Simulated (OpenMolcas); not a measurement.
Single-point calculation, with input and output: BBr$_{2}$Cl

System: BBr$_{2}$Cl.
Method: CASSCF/pc-1 (OpenMolcas 26.06).

The geometry comes from this level: GFN2-xTB.

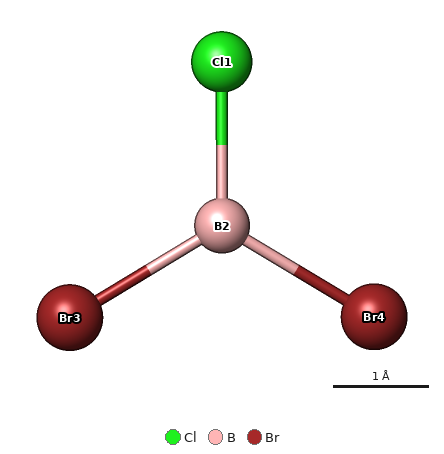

*The structure as given in the input (ball-and-stick view, seen on its broad side; atoms are numbered from 1 in the order of the input).*

Bond lengths as drawn: B–Br 1.88 Å and B–Cl 1.72 Å.

Input
```
* BBr2Cl CASSCF

&GATEWAY
 Coord
 4
 angstrom
 Cl      -0.200560      -1.646540       0.631150
 B       -0.014330      -0.043980       0.026350
 Br       1.264040       1.121500       0.759730
 Br      -1.049150       0.569030      -1.417240
 Basis = pc-1
 Group = NoSym
 RICD

&SEWARD

&RASSCF
 FileOrb = $CurrDir/step1.UnaOrb
 Spin = 1
 Nactel = 4 0 0
 Inactive = 44
 Ras2 = 4
 OrbListing = Nothing
 OrbAppear = Compact
```

Run on 1 thread of Arm Neoverse V1, 24 GiB of memory available, shared host.

Launched with:
```bash
export MOLCAS_MEM=1860
pymolcas step2.input > step2.log
```

What the program printed
```
--- Start Module: gateway ---

                                              &GATEWAY

                       available to each process: 1.9 GB of memory, 1 thread

++    Symmetry information:
      ---------------------

                    Character Table for C1

                             E
                    a        1  x, y, xy, Rz, z, xz, Ry, yz, Rx, I
--

++    Basis set information:
      ----------------------

      Basis set label: CL.PC-1.........

      Electronic valence basis set:
      ------------------
      Associated Effective Charge  17.000000 au
      Associated Actual Charge     17.000000 au
      Nuclear Model: Point charge

      Shell  nPrim  nBasis  Cartesian Spherical Contaminant
         s      11       4        X
         p       8       3        X
         d       1       1                 X

      Basis set label: B.PC-1.........

      Electronic valence basis set:
      ------------------
      Associated Effective Charge   5.000000 au
      Associated Actual Charge      5.000000 au
      Nuclear Model: Point charge

      Shell  nPrim  nBasis  Cartesian Spherical Contaminant
         s       7       3        X
         p       4       2        X
         d       1       1                 X

      Basis set label: BR.PC-1.........

      Electronic valence basis set:
      ------------------
      Associated Effective Charge  35.000000 au
      Associated Actual Charge     35.000000 au
      Nuclear Model: Point charge

      Shell  nPrim  nBasis  Cartesian Spherical Contaminant
         s      12       5        X
         p      10       4        X
         d       7       2                 X
--

++    Molecular structure info:
      -------------------------

                    ************************************************
                    **** Cartesian Coordinates / bohr, angstrom ****
                    ************************************************

     Center  Label                x              y              z                     x              y              z
        1      CL1             -0.379003      -3.111510       1.192701             -0.200560      -1.646540       0.631150
        2      B2              -0.027080      -0.083110       0.049794             -0.014330      -0.043980       0.026350
        3      BR3              2.388689       2.119328       1.435682              1.264040       1.121500       0.759730
        4      BR4             -1.982606       1.075311      -2.678195             -1.049150       0.569030      -1.417240

                    ***************************************
                    *    InterNuclear Distances / bohr    *
                    ***************************************

               1 CL1           2 B2            3 BR3           4 BR4
    1 CL1      0.000000
    2 B2       3.255962        0.000000
    3 BR3      5.922907        3.550684        0.000000
    4 BR4      5.923246        3.550768        6.092797        0.000000

                    *******************************************
                    *    InterNuclear Distances / angstrom    *
                    *******************************************

               1 CL1           2 B2            3 BR3           4 BR4
    1 CL1      0.000000
    2 B2       1.722981        0.000000
    3 BR3      3.134267        1.878941        0.000000
    4 BR4      3.134447        1.878985        3.224170        0.000000
--

            Nuclear Potential Energy            526.64352603 au

--- Stop Module: gateway /rc=_RC_ALL_IS_WELL_ ---

--- Start Module: seward ---

                                              &SEWARD

                       available to each process: 1.9 GB of memory, 1 thread

               SEWARD will generate:
                  Multipole Moment integrals up to order  2
                  Kinetic Energy integrals
                  Nuclear Attraction integrals (point charge)
                  One-Electron Hamiltonian integrals
                  Velocity integrals
                  Orbital angular momentum around (  0.0907   0.6986  -0.2738 )
                  Velocity quadrupole around (  0.0907   0.6986  -0.2738 )
                  RI decomposed two-electron repulsion integrals stored Cholesky style
                   - acCD auxiliary basis
                   - CD Threshold:   1.00E-04

                   Integrals are discarded if absolute value <: 1.00E-14
                   Integral cutoff threshold is set to       <: 1.00E-16

            Nuclear Potential Energy            526.64352603 au

      Basis set specifications :
      Symmetry species         a
      Basis functions           86

--- Stop Module: seward /rc=_RC_ALL_IS_WELL_ ---
--- Module seward spent 1 second ---

--- Start Module: rasscf ---

                                              &RASSCF

                       available to each process: 1.9 GB of memory, 1 thread

      Header of the ONEINT file:
      --------------------------

      OrdInt status: non-squared

      Cartesian coordinates in angstrom:
      -----------------------------------------------------
      No.  Label        X            Y            Z
      -----------------------------------------------------
       1   CL1       -0.20056000  -1.64654000   0.63115000
       2   B2        -0.01433000  -0.04398000   0.02635000
       3   BR3        1.26404000   1.12150000   0.75973000
       4   BR4       -1.04915000   0.56903000  -1.41724000
      -----------------------------------------------------
      Nuclear repulsion energy =  526.64352603

++    Wave function specifications:
      -----------------------------

      Number of closed shell electrons          88
      Number of electrons in active shells       4
      Max number of holes in RAS1 space          0
      Max nr of electrons in RAS3 space          0
      Number of inactive orbitals               44
      Number of active orbitals                  4
      Number of secondary orbitals              38
      Spin quantum number                      0.0
      State symmetry                             1
--

++    Orbital specifications:
      -----------------------

      Symmetry species                           1
                                                 a
      Frozen orbitals                            0
      Inactive orbitals                         44
      Active orbitals                            4
      RAS1 orbitals                              0
      RAS2 orbitals                              4
      RAS3 orbitals                              0
      Secondary orbitals                        38
      Deleted orbitals                           0
      Number of basis functions                 86
--

++    CI expansion specifications:
      ----------------------------

      Number of CSFs                            20
      Number of spin combinations               21
      Number of determinants                    36
      Number of root(s) required                 1
      Root chosen for geometry opt.              1
      CI root used                               1

      highest root included in the CI            1
      max. size of the explicit Hamiltonian     20
--

++    Optimization specifications:
      ----------------------------

      RASSCF algorithm: LK RI/DF
      Maximum number of macro iterations       200
      Maximum number of SX iterations          100
      Threshold for RASSCF energy            1.000E-08
      Threshold for max MO rotation          1.000E-01
      Threshold for max BLB element          1.000E-04
      Level shift parameter                  5.000E-01
      Make Quasi-Newton update
--

      The MO-coefficients are taken from the file:
      step1.UnaOrb
      Title:UHF natural orbitals

      Total molecular charge    0.00

      ************************************************************************************************************************
      *                                            Wave function control section                                             *
      ************************************************************************************************************************

                                         RASSCF iterations: Energy and convergence statistics
                                         ----------------------------------------------------

          iter iter root      energy       change     param      element    value   shift minimum  type update hh:mm:ss
 Nr of preliminary CI iterations:   1
      Total energies have been shifted. Add                -5000.00 au
        1   1   19    1  -628.87111913    0.00E+00  -2.78E-01*  46  49 1  5.04E-03*  0.00   0.00    SX    NO    0:00:00
        2   1   12    1  -628.88398839   -1.29E-02* -1.54E-01*  41  48 1 -6.23E-03*  0.00   0.00    SX    NO    0:00:00
        3   1   12    1  -628.89001195   -6.02E-03* -7.13E-02   41  48 1 -4.80E-03*  0.00   0.00    SX    NO    0:00:00
        4   1   12    1  -628.89135096   -1.34E-03* -2.44E-02   38  48 1 -2.29E-03*  0.00   0.00    SX    NO    0:00:00
        5   1   11    1  -628.89168477   -3.34E-04* -2.40E-02   38  48 1 -1.03E-03*  0.00   2.15    LS   YES    0:00:00
        6   1   11    1  -628.89182145   -1.37E-04* -1.06E-02   45  67 1 -9.18E-04*  0.00   1.19    QN   YES    0:00:00
        7   1   11    1  -628.89188324   -6.18E-05* -1.34E-02   45  52 1  5.10E-04*  0.00   2.39    LS   YES    0:00:00
        8   1   11    1  -628.89191416   -3.09E-05* -8.99E-03   42  49 1 -8.69E-04*  0.00   1.08    QN   YES    0:00:00
        9   1   10    1  -628.89193864   -2.45E-05* -6.52E-03   46  50 1  3.46E-04*  0.00   1.48    QN   YES    0:00:00
       10   1    9    1  -628.89194796   -9.31E-06* -2.51E-03   46  50 1  1.82E-04*  0.00   1.17    QN   YES    0:00:00
       11   1    9    1  -628.89194961   -1.65E-06*  2.27E-03   44  47 1  6.82E-05   0.00   1.32    QN   YES    0:00:00
       12   1    8    1  -628.89195020   -5.94E-07*  2.67E-03   39  45 1  2.82E-05   0.00   1.52    QN   YES    0:00:00
       13   1    8    1  -628.89195056   -3.58E-07*  4.18E-03   46  50 1 -4.85E-05   0.00   1.95    QN   YES    0:00:00
       14   1    8    1  -628.89195096   -3.96E-07* -4.05E-03   46  49 1  4.96E-05   0.00   1.76    QN   YES    0:00:00
       15   1    8    1  -628.89195123   -2.77E-07* -1.86E-03   46  71 1  2.98E-05   0.00   1.51    QN   YES    0:00:00
       16   1    7    1  -628.89195134   -1.07E-07*  4.51E-04   36  50 1 -1.39E-05   0.00   1.38    QN   YES    0:00:00
       17   1    7    1  -628.89195137   -2.97E-08*  3.23E-04   39  48 1 -7.64E-06   0.00   1.51    QN   YES    0:00:00
       18   1    7    1  -628.89195138   -1.25E-08*  3.21E-04   45  51 1  6.41E-06   0.00   1.56    QN   YES    0:00:00
       19   1    6    1  -628.89195139   -7.39E-09   2.34E-04   36  50 1  4.87E-06   0.00   1.56    QN   YES    0:00:00
      Convergence after 19 iterations
       20   1    6    1  -628.89195140   -3.21E-09   2.34E-04   36  50 1  2.34E-06   0.00   1.56    QN   YES    0:00:00

      ************************************************************************************************************************
                                                      Wave function printout:
                       occupation of active orbitals, and spin coupling of open shells (u,d: Spin up or down)
      ************************************************************************************************************************

      Note: transformation to natural orbitals
      has been made, which may change the order of the CSFs.

      printout of CI-coefficients larger than  0.05 for root  1
      energy=   -5628.891951
      conf/sym  1111     Coeff  Weight
             1  2200   0.98939 0.97889
             8  2002  -0.08372 0.00701
            12  0220  -0.05351 0.00286
            15  uudd  -0.08238 0.00679

      Natural orbitals and occupation numbers for root  1
      sym 1:   1.984203   1.973291   0.018419   0.024087

      ************************************************************************************************************************
      *                                                    Final results                                                     *
      ************************************************************************************************************************

++    Final optimization conditions:
      ------------------------------

      Average CI energy                           -5628.89195140
      RASSCF energy for state  1                  -5628.89195140
      Super-CI energy                                -0.00000000
      RASSCF energy change                           -0.00000000
      Max change in MO coefficients               1.791E-04
      Max non-diagonal density matrix element     2.339E-04
      Maximum BLB matrix element                  2.336E-06
      (orbital pair  36,  50 in symmetry   1)
      Norm of electronic gradient            1.201E-05
--

      Final state energy(ies):
      ------------------------

::    RASSCF root number  1 Total energy:  -5628.89195140
      Von Neumann Entropy (Root   1) =  0.16955

      Mulliken population analysis for root number:  1
      -----------------------------------------------

++    Molecular charges:
      ------------------

      Mulliken charges per centre
      ---------------------------

                CL1     B2      BR3     BR4
      Total   17.2136  4.3586 35.1903 35.2375

      N-E     -0.2136  0.6414 -0.1903 -0.2375

      Total electronic charge=   92.000000

      Total            charge=   -0.000000
--

      Expectation values of various properties for root number:  1
      -----------------------------------------------------------

++    Molecular properties:
      ---------------------

      Charge (e):
                      =   -0.0000
      Dipole Moment (debye):
      Origin of the operator (angstrom)=    0.0480    0.3697   -0.1449
                   X=  2.1156E-01               Y=  3.2091E-01               Z=  9.3244E-02           Total=  3.9552E-01
      Quadrupole Moment (debye*angstrom):
      Origin of the operator (angstrom)=    0.0480    0.3697   -0.1449
                  XX= -5.5030E+01              XY= -1.4343E-01              XZ= -2.6273E-01              YY= -5.6571E+01
                  YZ=  7.6041E-01              ZZ= -5.5381E+01
      In traceless form (debye*angstrom)
                  XX=  9.4627E-01              XY= -2.1514E-01              XZ= -3.9410E-01              YY= -1.3662E+00
                  YZ=  1.1406E+00              ZZ=  4.1990E-01
--

      Average orbitals are written to the RASORB file
      Natural orbitals for root   1 are written to the RASORB.1 file
      Spin density orbitals for root   1 are written to the SPDORB.1 file

--- Stop Module: rasscf /rc=_RC_ALL_IS_WELL_ ---
--- Module rasscf spent 5 seconds ---

.##################.
.# Happy landing! #.
.##################.

    Timing: Wall=7.26 User=6.69 System=0.55
```

Key numbers

- outcome: converged
- total energy: −5628.891951 hartree
- CASSCF energy: −5628.891951 hartree
- basis functions: 86
- wall time: 7.5 s
- peak memory: 0.084 GiB

Also noted for this run: an active orbital turned away from the chosen space.
